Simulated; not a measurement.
# P on the C site in C: how the atoms around it move

P on the C site in C, a crystal with space group Fd3̄m: neutral, in a supercell of 128 atoms whose total spin moment was set to 1 μB. The atoms were relaxed with PBEsol.

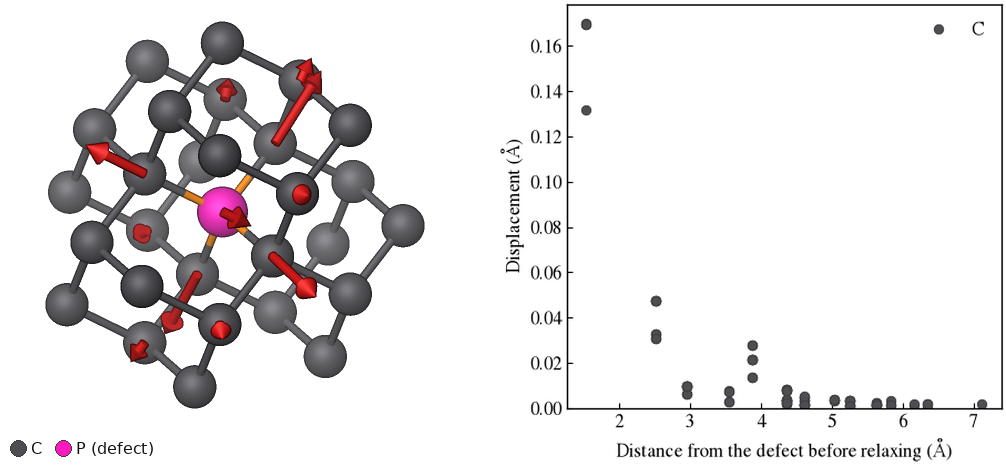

Left: the surroundings of the defect before relaxing, with arrows 9 times as long as the displacements. Right: how far each other atom moves.

The nearest neighbours of the P atom are four C. Their distance from it grows from 1.54 to 1.70 Å on average. The largest displacement of another atom is 0.17 Å; beyond 5.0 Å, half the shortest distance between a defect and its periodic image, no atom moves by more than 0.01 Å.

The run (relaxation of atoms, PBEsol, spin-polarised, PC127, 128 atoms, k-mesh 1×1×1, cutoff 420 eV) took 6.6 min on 4 threads of Arm Neoverse V2, shared host.
